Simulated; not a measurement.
**Molecular dynamics of CH5OSi (part 1 of 3)**

CH5OSi, multiplicity 2, computed with UKS B3LYP/STO-3G.

It belongs to a series of runs on one base structure; here: dynamics from the start.

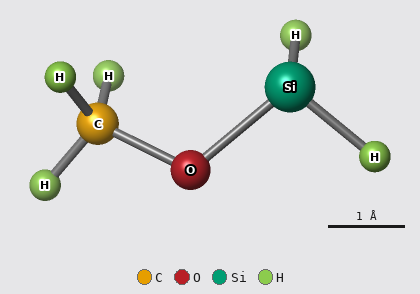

*The input geometry (ball-and-stick view, seen at a tilt).*

Bond lengths as drawn: C–H 1.11 Å, C–O 1.46 Å, H–Si 1.46 to 1.47 Å and O–Si 1.73 Å.

**Summary**

| quantity | value |
| --- | --- |
| outcome | finished |
| mean temperature over the second half | 1837 K |
| trajectory | 266 steps, 133 fs |
| ensemble | nvt_langevin |
| temperature in the input | 1500.0 K |
| time step | 0.5 fs |
| potential energy (last step) | −10907.5318 eV |
| mean-field energy (last step) | −10907.5318 eV |
| ⟨S²⟩ (last step) | 0.751 |
| largest force (length of the vector) (last step) | 5.445 eV/Å |
| hardware | 1 thread of Arm Neoverse V2, 24 GiB of memory available, shared host |
| wall time | 6.3 min |
| peak memory | 0.095 GiB |

**Notes**

So short a trajectory is not equilibrated. The logged temperature at the start can lie below the typed one, since it is counted over all degrees of freedom.

**Input**
```yaml
crystal:
  periodic: [false, false, false]
  atoms:
    - { symbol: C, position_ang: [-0.375835, 0.950878, 0.485215] }
    - { symbol: O, position_ang: [-0.755243, -0.203903, -0.331001] }
    - { symbol: Si, position_ang: [0.389935, -1.496341, -0.277699] }
    - { symbol: H, position_ang: [0.679894, 1.270226, 0.337991] }
    - { symbol: H, position_ang: [-0.526772, 0.767552, 1.572138] }
    - { symbol: H, position_ang: [-1.031909, 1.796405, 0.194881] }
    - { symbol: H, position_ang: [0.016137, -2.245329, -1.472738] }
    - { symbol: H, position_ang: [1.695993, -0.896587, -0.564587] }
magnetization:
  spin_polarized: true
  initial_magnetization: 1
basis:
  gaussian: { orbitals: STO-3G }
hamiltonian:
  xc: b3lyp
md:
  timestep: 0.5
  n_steps: 266
  ensemble: nvt_langevin
  temperature: 1500.0
  initial_velocities: maxwell_boltzmann
  seed: 389162
  friction: 0.02
```

Launched with:
```bash
dft run input.yaml --threads 1 --pin off --max-ram 2048MiB --backend cpu --events-out ev --progress --plain --runs-dir out
```

**Output**
```
Engine: dft, aarch64-unknown-linux-gnu
Functional definition: B3LYP
  parameter a0 = 0.2
  parameter ax = 0.72
  parameter ac = 0.81
  exchange = (1 - a0 - ax)*slater_x + ax*b88_x + a0*exact_x
  correlation = (1 - ac)*vwn_rpa_c + ac*lyp_c
336 factors; integrals over basis functions are off by at most 1.2e-5 eV
mean field evaluation 1: about -10907.7296 eV, gradient 1.4e1 eV
mean field evaluation 2: about -10904.5228 eV, gradient 2.7e1 eV
mean field evaluation 4: about -10909.0535 eV, gradient 5.5e-1 eV
mean field evaluation 8: about -10909.0225 eV, gradient 7.7e-3 eV
mean field -10909.02245554 eV, -400.8991808401 hartree, gradient 4.4e-5 eV, S^2 0.751303; 0 other end points of the search recorded, 0 dependent functions left out
the calculation of the forces begins
reference -10909.02261989 eV, -400.8991868799 hartree; 17, 16 occupied and 7, 8 virtual orbitals, 336 factors
md step     0: t =     0.00 fs  T =  1312.5 K  F+E_penalty+E_count = -10909.02245554 eV  E_kin = 1.357230 eV  (22 SCF iters)
these checks for a lower state are left out or cut short: starts, cluster_reference, orbital_swaps, neighbouring_geometries, increment
336 factors; integrals over basis functions are off by at most 1.1e-5 eV
mean field evaluation 16: about -10908.9817 eV, gradient 9.7e-2 eV
mean field -10908.98182605 eV, -400.8976877340 hartree, gradient 1.5e-5 eV, S^2 0.751340; 0 other end points of the search recorded, 0 dependent functions left out
the calculation of the forces begins
reference -10908.98199052 eV, -400.8976937780 hartree; 17, 16 occupied and 7, 8 virtual orbitals, 336 factors
md step     1: t =     0.50 fs  T =  1278.4 K  F+E_penalty+E_count = -10908.98182605 eV  E_kin = 1.321990 eV  (27 SCF iters)
[... from here on the SCF iterations and repeated set-up lines of each step are left out, up to the last step ...]
md step     2: t =     1.00 fs  T =  1067.3 K  F+E_penalty+E_count = -10908.87797629 eV  E_kin = 1.103689 eV  (27 SCF iters)
md step     3: t =     1.50 fs  T =  1002.9 K  F+E_penalty+E_count = -10908.74858067 eV  E_kin = 1.037113 eV  (27 SCF iters)
md step     4: t =     2.00 fs  T =   918.4 K  F+E_penalty+E_count = -10908.63458712 eV  E_kin = 0.949648 eV  (28 SCF iters)
md step     5: t =     2.50 fs  T =   853.8 K  F+E_penalty+E_count = -10908.56093135 eV  E_kin = 0.882893 eV  (27 SCF iters)
md step     6: t =     3.00 fs  T =   833.6 K  F+E_penalty+E_count = -10908.52624103 eV  E_kin = 0.862053 eV  (27 SCF iters)
md step     7: t =     3.50 fs  T =   966.9 K  F+E_penalty+E_count = -10908.50935994 eV  E_kin = 0.999887 eV  (28 SCF iters)
md step     8: t =     4.00 fs  T =   886.4 K  F+E_penalty+E_count = -10908.50259362 eV  E_kin = 0.916560 eV  (28 SCF iters)
md step     9: t =     4.50 fs  T =   940.3 K  F+E_penalty+E_count = -10908.50287287 eV  E_kin = 0.972347 eV  (28 SCF iters)
md step    10: t =     5.00 fs  T =   890.9 K  F+E_penalty+E_count = -10908.50953602 eV  E_kin = 0.921302 eV  (27 SCF iters)
md step    11: t =     5.50 fs  T =   896.7 K  F+E_penalty+E_count = -10908.50943784 eV  E_kin = 0.927278 eV  (28 SCF iters)
md step    12: t =     6.00 fs  T =   897.9 K  F+E_penalty+E_count = -10908.47936444 eV  E_kin = 0.928542 eV  (27 SCF iters)
md step    13: t =     6.50 fs  T =   839.5 K  F+E_penalty+E_count = -10908.41038922 eV  E_kin = 0.868072 eV  (27 SCF iters)
md step    14: t =     7.00 fs  T =   696.7 K  F+E_penalty+E_count = -10908.31825456 eV  E_kin = 0.720450 eV  (27 SCF iters)
md step    15: t =     7.50 fs  T =   517.6 K  F+E_penalty+E_count = -10908.24152168 eV  E_kin = 0.535206 eV  (29 SCF iters)
md step    16: t =     8.00 fs  T =   486.7 K  F+E_penalty+E_count = -10908.21418239 eV  E_kin = 0.503261 eV  (24 SCF iters)
md step    17: t =     8.50 fs  T =   569.0 K  F+E_penalty+E_count = -10908.23918683 eV  E_kin = 0.588388 eV  (29 SCF iters)
md step    18: t =     9.00 fs  T =   523.0 K  F+E_penalty+E_count = -10908.29281558 eV  E_kin = 0.540813 eV  (29 SCF iters)
md step    19: t =     9.50 fs  T =   569.2 K  F+E_penalty+E_count = -10908.34755190 eV  E_kin = 0.588547 eV  (28 SCF iters)
md step    20: t =    10.00 fs  T =   615.6 K  F+E_penalty+E_count = -10908.36384562 eV  E_kin = 0.636615 eV  (29 SCF iters)
md step    21: t =    10.50 fs  T =   531.0 K  F+E_penalty+E_count = -10908.33962535 eV  E_kin = 0.549125 eV  (29 SCF iters)
md step    22: t =    11.00 fs  T =   455.1 K  F+E_penalty+E_count = -10908.30989619 eV  E_kin = 0.470601 eV  (28 SCF iters)
md step    23: t =    11.50 fs  T =   548.7 K  F+E_penalty+E_count = -10908.28367920 eV  E_kin = 0.567414 eV  (29 SCF iters)
md step    24: t =    12.00 fs  T =   634.9 K  F+E_penalty+E_count = -10908.27990962 eV  E_kin = 0.656542 eV  (29 SCF iters)
md step    25: t =    12.50 fs  T =   600.6 K  F+E_penalty+E_count = -10908.30067238 eV  E_kin = 0.621067 eV  (28 SCF iters)
md step    26: t =    13.00 fs  T =   599.2 K  F+E_penalty+E_count = -10908.33129477 eV  E_kin = 0.619640 eV  (29 SCF iters)
md step    27: t =    13.50 fs  T =   631.0 K  F+E_penalty+E_count = -10908.36295996 eV  E_kin = 0.652554 eV  (29 SCF iters)
md step    28: t =    14.00 fs  T =   671.7 K  F+E_penalty+E_count = -10908.39191539 eV  E_kin = 0.694633 eV  (29 SCF iters)
md step    29: t =    14.50 fs  T =   622.5 K  F+E_penalty+E_count = -10908.41224778 eV  E_kin = 0.643705 eV  (29 SCF iters)
md step    30: t =    15.00 fs  T =   675.1 K  F+E_penalty+E_count = -10908.42285082 eV  E_kin = 0.698089 eV  (29 SCF iters)
md step    31: t =    15.50 fs  T =   683.7 K  F+E_penalty+E_count = -10908.41969374 eV  E_kin = 0.706954 eV  (30 SCF iters)
md step    32: t =    16.00 fs  T =   680.1 K  F+E_penalty+E_count = -10908.39861013 eV  E_kin = 0.703321 eV  (29 SCF iters)
md step    33: t =    16.50 fs  T =   657.0 K  F+E_penalty+E_count = -10908.36494681 eV  E_kin = 0.679440 eV  (25 SCF iters)
md step    34: t =    17.00 fs  T =   639.8 K  F+E_penalty+E_count = -10908.32235694 eV  E_kin = 0.661612 eV  (30 SCF iters)
md step    35: t =    17.50 fs  T =   545.6 K  F+E_penalty+E_count = -10908.27836724 eV  E_kin = 0.564200 eV  (30 SCF iters)
md step    36: t =    18.00 fs  T =   516.8 K  F+E_penalty+E_count = -10908.26477069 eV  E_kin = 0.534433 eV  (30 SCF iters)
md step    37: t =    18.50 fs  T =   496.1 K  F+E_penalty+E_count = -10908.29184363 eV  E_kin = 0.512980 eV  (30 SCF iters)
md step    38: t =    19.00 fs  T =   656.7 K  F+E_penalty+E_count = -10908.33447295 eV  E_kin = 0.679085 eV  (30 SCF iters)
md step    39: t =    19.50 fs  T =   647.8 K  F+E_penalty+E_count = -10908.36101396 eV  E_kin = 0.669864 eV  (29 SCF iters)
md step    40: t =    20.00 fs  T =   714.0 K  F+E_penalty+E_count = -10908.34510154 eV  E_kin = 0.738285 eV  (29 SCF iters)
md step    41: t =    20.50 fs  T =   746.2 K  F+E_penalty+E_count = -10908.27564700 eV  E_kin = 0.771681 eV  (29 SCF iters)
md step    42: t =    21.00 fs  T =   661.1 K  F+E_penalty+E_count = -10908.18501614 eV  E_kin = 0.683672 eV  (30 SCF iters)
md step    43: t =    21.50 fs  T =   602.5 K  F+E_penalty+E_count = -10908.13521569 eV  E_kin = 0.623026 eV  (30 SCF iters)
md step    44: t =    22.00 fs  T =   617.0 K  F+E_penalty+E_count = -10908.16663762 eV  E_kin = 0.638055 eV  (29 SCF iters)
md step    45: t =    22.50 fs  T =   666.9 K  F+E_penalty+E_count = -10908.26414671 eV  E_kin = 0.689594 eV  (30 SCF iters)
md step    46: t =    23.00 fs  T =   733.7 K  F+E_penalty+E_count = -10908.37952879 eV  E_kin = 0.758753 eV  (30 SCF iters)
md step    47: t =    23.50 fs  T =   880.5 K  F+E_penalty+E_count = -10908.48215343 eV  E_kin = 0.910534 eV  (29 SCF iters)
md step    48: t =    24.00 fs  T =  1003.9 K  F+E_penalty+E_count = -10908.54181333 eV  E_kin = 1.038144 eV  (29 SCF iters)
md step    49: t =    24.50 fs  T =   954.0 K  F+E_penalty+E_count = -10908.54619002 eV  E_kin = 0.986462 eV  (29 SCF iters)
md step    50: t =    25.00 fs  T =   914.5 K  F+E_penalty+E_count = -10908.50520704 eV  E_kin = 0.945695 eV  (25 SCF iters)
md step    51: t =    25.50 fs  T =   784.4 K  F+E_penalty+E_count = -10908.44242381 eV  E_kin = 0.811124 eV  (29 SCF iters)
md step    52: t =    26.00 fs  T =   736.8 K  F+E_penalty+E_count = -10908.38190914 eV  E_kin = 0.761910 eV  (29 SCF iters)
md step    53: t =    26.50 fs  T =   779.5 K  F+E_penalty+E_count = -10908.33238274 eV  E_kin = 0.806041 eV  (29 SCF iters)
md step    54: t =    27.00 fs  T =   818.9 K  F+E_penalty+E_count = -10908.31478304 eV  E_kin = 0.846833 eV  (29 SCF iters)
md step    55: t =    27.50 fs  T =   853.9 K  F+E_penalty+E_count = -10908.34644883 eV  E_kin = 0.882987 eV  (28 SCF iters)
md step    56: t =    28.00 fs  T =   928.8 K  F+E_penalty+E_count = -10908.42565368 eV  E_kin = 0.960484 eV  (27 SCF iters)
md step    57: t =    28.50 fs  T =  1021.7 K  F+E_penalty+E_count = -10908.51053235 eV  E_kin = 1.056542 eV  (28 SCF iters)
md step    58: t =    29.00 fs  T =  1076.7 K  F+E_penalty+E_count = -10908.56411550 eV  E_kin = 1.113360 eV  (27 SCF iters)
md step    59: t =    29.50 fs  T =  1033.4 K  F+E_penalty+E_count = -10908.56927524 eV  E_kin = 1.068573 eV  (28 SCF iters)
md step    60: t =    30.00 fs  T =   939.7 K  F+E_penalty+E_count = -10908.51659680 eV  E_kin = 0.971680 eV  (28 SCF iters)
md step    61: t =    30.50 fs  T =   907.0 K  F+E_penalty+E_count = -10908.41975585 eV  E_kin = 0.937912 eV  (28 SCF iters)
md step    62: t =    31.00 fs  T =   899.1 K  F+E_penalty+E_count = -10908.31243662 eV  E_kin = 0.929713 eV  (28 SCF iters)
md step    63: t =    31.50 fs  T =   958.9 K  F+E_penalty+E_count = -10908.23056228 eV  E_kin = 0.991614 eV  (27 SCF iters)
md step    64: t =    32.00 fs  T =   794.6 K  F+E_penalty+E_count = -10908.19105977 eV  E_kin = 0.821707 eV  (28 SCF iters)
md step    65: t =    32.50 fs  T =   748.8 K  F+E_penalty+E_count = -10908.20033106 eV  E_kin = 0.774357 eV  (27 SCF iters)
md step    66: t =    33.00 fs  T =   850.0 K  F+E_penalty+E_count = -10908.24298456 eV  E_kin = 0.878981 eV  (27 SCF iters)
md step    67: t =    33.50 fs  T =   903.7 K  F+E_penalty+E_count = -10908.29597011 eV  E_kin = 0.934511 eV  (27 SCF iters)
md step    68: t =    34.00 fs  T =   879.3 K  F+E_penalty+E_count = -10908.33962615 eV  E_kin = 0.909308 eV  (23 SCF iters)
md step    69: t =    34.50 fs  T =   921.3 K  F+E_penalty+E_count = -10908.35919154 eV  E_kin = 0.952725 eV  (27 SCF iters)
md step    70: t =    35.00 fs  T =   875.0 K  F+E_penalty+E_count = -10908.35519041 eV  E_kin = 0.904849 eV  (28 SCF iters)
md step    71: t =    35.50 fs  T =   839.4 K  F+E_penalty+E_count = -10908.34277147 eV  E_kin = 0.867977 eV  (26 SCF iters)
md step    72: t =    36.00 fs  T =   728.3 K  F+E_penalty+E_count = -10908.33137582 eV  E_kin = 0.753084 eV  (27 SCF iters)
md step    73: t =    36.50 fs  T =   801.6 K  F+E_penalty+E_count = -10908.32240577 eV  E_kin = 0.828871 eV  (27 SCF iters)
md step    74: t =    37.00 fs  T =   765.1 K  F+E_penalty+E_count = -10908.33170794 eV  E_kin = 0.791204 eV  (28 SCF iters)
md step    75: t =    37.50 fs  T =   912.9 K  F+E_penalty+E_count = -10908.38005348 eV  E_kin = 0.944018 eV  (27 SCF iters)
md step    76: t =    38.00 fs  T =  1109.9 K  F+E_penalty+E_count = -10908.46519121 eV  E_kin = 1.147752 eV  (26 SCF iters)
md step    77: t =    38.50 fs  T =  1142.3 K  F+E_penalty+E_count = -10908.55514037 eV  E_kin = 1.181201 eV  (26 SCF iters)
md step    78: t =    39.00 fs  T =  1197.4 K  F+E_penalty+E_count = -10908.62988835 eV  E_kin = 1.238190 eV  (26 SCF iters)
md step    79: t =    39.50 fs  T =  1176.9 K  F+E_penalty+E_count = -10908.67121570 eV  E_kin = 1.217022 eV  (26 SCF iters)
md step    80: t =    40.00 fs  T =  1312.6 K  F+E_penalty+E_count = -10908.65910468 eV  E_kin = 1.357301 eV  (26 SCF iters)
md step    81: t =    40.50 fs  T =  1180.0 K  F+E_penalty+E_count = -10908.59516334 eV  E_kin = 1.220235 eV  (26 SCF iters)
md step    82: t =    41.00 fs  T =  1189.6 K  F+E_penalty+E_count = -10908.49699044 eV  E_kin = 1.230163 eV  (26 SCF iters)
md step    83: t =    41.50 fs  T =  1126.9 K  F+E_penalty+E_count = -10908.38458019 eV  E_kin = 1.165255 eV  (26 SCF iters)
md step    84: t =    42.00 fs  T =   997.2 K  F+E_penalty+E_count = -10908.29225421 eV  E_kin = 1.031236 eV  (26 SCF iters)
md step    85: t =    42.50 fs  T =  1078.9 K  F+E_penalty+E_count = -10908.25303233 eV  E_kin = 1.115633 eV  (27 SCF iters)
md step    86: t =    43.00 fs  T =  1079.8 K  F+E_penalty+E_count = -10908.26474988 eV  E_kin = 1.116645 eV  (24 SCF iters)
md step    87: t =    43.50 fs  T =  1125.8 K  F+E_penalty+E_count = -10908.30053281 eV  E_kin = 1.164156 eV  (26 SCF iters)
md step    88: t =    44.00 fs  T =   970.6 K  F+E_penalty+E_count = -10908.32898431 eV  E_kin = 1.003693 eV  (27 SCF iters)
md step    89: t =    44.50 fs  T =  1007.6 K  F+E_penalty+E_count = -10908.34898068 eV  E_kin = 1.041945 eV  (27 SCF iters)
md step    90: t =    45.00 fs  T =  1016.8 K  F+E_penalty+E_count = -10908.36250701 eV  E_kin = 1.051465 eV  (28 SCF iters)
md step    91: t =    45.50 fs  T =   982.4 K  F+E_penalty+E_count = -10908.36743223 eV  E_kin = 1.015921 eV  (28 SCF iters)
md step    92: t =    46.00 fs  T =  1147.1 K  F+E_penalty+E_count = -10908.37018050 eV  E_kin = 1.186203 eV  (28 SCF iters)
md step    93: t =    46.50 fs  T =  1154.9 K  F+E_penalty+E_count = -10908.36188311 eV  E_kin = 1.194240 eV  (28 SCF iters)
md step    94: t =    47.00 fs  T =  1173.1 K  F+E_penalty+E_count = -10908.32712427 eV  E_kin = 1.213028 eV  (29 SCF iters)
md step    95: t =    47.50 fs  T =  1093.5 K  F+E_penalty+E_count = -10908.27040522 eV  E_kin = 1.130747 eV  (28 SCF iters)
md step    96: t =    48.00 fs  T =  1073.7 K  F+E_penalty+E_count = -10908.21122685 eV  E_kin = 1.110291 eV  (28 SCF iters)
md step    97: t =    48.50 fs  T =  1118.4 K  F+E_penalty+E_count = -10908.16916736 eV  E_kin = 1.156489 eV  (28 SCF iters)
md step    98: t =    49.00 fs  T =  1293.3 K  F+E_penalty+E_count = -10908.16113940 eV  E_kin = 1.337371 eV  (28 SCF iters)
md step    99: t =    49.50 fs  T =  1356.6 K  F+E_penalty+E_count = -10908.18826967 eV  E_kin = 1.402873 eV  (27 SCF iters)
md step   100: t =    50.00 fs  T =  1427.0 K  F+E_penalty+E_count = -10908.23712655 eV  E_kin = 1.475649 eV  (28 SCF iters)
md step   101: t =    50.50 fs  T =  1522.0 K  F+E_penalty+E_count = -10908.27733560 eV  E_kin = 1.573875 eV  (28 SCF iters)
md step   102: t =    51.00 fs  T =  1427.4 K  F+E_penalty+E_count = -10908.28513051 eV  E_kin = 1.476023 eV  (28 SCF iters)
md step   103: t =    51.50 fs  T =  1395.0 K  F+E_penalty+E_count = -10908.25234085 eV  E_kin = 1.442581 eV  (29 SCF iters)
md step   104: t =    52.00 fs  T =  1245.0 K  F+E_penalty+E_count = -10908.19053277 eV  E_kin = 1.287428 eV  (27 SCF iters)
md step   105: t =    52.50 fs  T =  1220.5 K  F+E_penalty+E_count = -10908.11435706 eV  E_kin = 1.262053 eV  (30 SCF iters)
md step   106: t =    53.00 fs  T =  1214.1 K  F+E_penalty+E_count = -10908.03079235 eV  E_kin = 1.255498 eV  (30 SCF iters)
md step   107: t =    53.50 fs  T =  1069.6 K  F+E_penalty+E_count = -10907.95660060 eV  E_kin = 1.106045 eV  (30 SCF iters)
md step   108: t =    54.00 fs  T =  1051.6 K  F+E_penalty+E_count = -10907.90427227 eV  E_kin = 1.087427 eV  (31 SCF iters)
md step   109: t =    54.50 fs  T =  1016.4 K  F+E_penalty+E_count = -10907.88224630 eV  E_kin = 1.051031 eV  (32 SCF iters)
md step   110: t =    55.00 fs  T =  1003.0 K  F+E_penalty+E_count = -10907.88504717 eV  E_kin = 1.037197 eV  (31 SCF iters)
md step   111: t =    55.50 fs  T =  1106.0 K  F+E_penalty+E_count = -10907.90761221 eV  E_kin = 1.143688 eV  (31 SCF iters)
md step   112: t =    56.00 fs  T =  1342.5 K  F+E_penalty+E_count = -10907.93850200 eV  E_kin = 1.388224 eV  (31 SCF iters)
md step   113: t =    56.50 fs  T =  1230.4 K  F+E_penalty+E_count = -10907.96168418 eV  E_kin = 1.272301 eV  (32 SCF iters)
md step   114: t =    57.00 fs  T =  1184.5 K  F+E_penalty+E_count = -10907.96177138 eV  E_kin = 1.224841 eV  (31 SCF iters)
md step   115: t =    57.50 fs  T =  1179.7 K  F+E_penalty+E_count = -10907.93751259 eV  E_kin = 1.219927 eV  (32 SCF iters)
md step   116: t =    58.00 fs  T =   997.2 K  F+E_penalty+E_count = -10907.91457037 eV  E_kin = 1.031153 eV  (31 SCF iters)
md step   117: t =    58.50 fs  T =  1012.3 K  F+E_penalty+E_count = -10907.91198103 eV  E_kin = 1.046830 eV  (32 SCF iters)
md step   118: t =    59.00 fs  T =  1061.2 K  F+E_penalty+E_count = -10907.94002585 eV  E_kin = 1.097326 eV  (32 SCF iters)
md step   119: t =    59.50 fs  T =  1227.1 K  F+E_penalty+E_count = -10907.99206121 eV  E_kin = 1.268920 eV  (32 SCF iters)
md step   120: t =    60.00 fs  T =  1162.7 K  F+E_penalty+E_count = -10908.04104622 eV  E_kin = 1.202305 eV  (30 SCF iters)
md step   121: t =    60.50 fs  T =  1280.2 K  F+E_penalty+E_count = -10908.08178745 eV  E_kin = 1.323881 eV  (31 SCF iters)
md step   122: t =    61.00 fs  T =  1433.1 K  F+E_penalty+E_count = -10908.11038297 eV  E_kin = 1.481889 eV  (26 SCF iters)
md step   123: t =    61.50 fs  T =  1409.8 K  F+E_penalty+E_count = -10908.10489338 eV  E_kin = 1.457862 eV  (29 SCF iters)
md step   124: t =    62.00 fs  T =  1472.0 K  F+E_penalty+E_count = -10908.06419830 eV  E_kin = 1.522173 eV  (29 SCF iters)
md step   125: t =    62.50 fs  T =  1300.9 K  F+E_penalty+E_count = -10908.01166875 eV  E_kin = 1.345208 eV  (29 SCF iters)
md step   126: t =    63.00 fs  T =  1261.6 K  F+E_penalty+E_count = -10907.96687384 eV  E_kin = 1.304575 eV  (29 SCF iters)
md step   127: t =    63.50 fs  T =  1231.5 K  F+E_penalty+E_count = -10907.94385867 eV  E_kin = 1.273498 eV  (29 SCF iters)
md step   128: t =    64.00 fs  T =  1372.0 K  F+E_penalty+E_count = -10907.96538210 eV  E_kin = 1.418780 eV  (29 SCF iters)
md step   129: t =    64.50 fs  T =  1524.7 K  F+E_penalty+E_count = -10908.03078947 eV  E_kin = 1.576666 eV  (28 SCF iters)
md step   130: t =    65.00 fs  T =  1717.6 K  F+E_penalty+E_count = -10908.11869138 eV  E_kin = 1.776140 eV  (27 SCF iters)
md step   131: t =    65.50 fs  T =  1757.2 K  F+E_penalty+E_count = -10908.18979591 eV  E_kin = 1.817104 eV  (28 SCF iters)
md step   132: t =    66.00 fs  T =  1709.0 K  F+E_penalty+E_count = -10908.21559564 eV  E_kin = 1.767255 eV  (28 SCF iters)
md step   133: t =    66.50 fs  T =  1670.7 K  F+E_penalty+E_count = -10908.19874846 eV  E_kin = 1.727688 eV  (28 SCF iters)
```
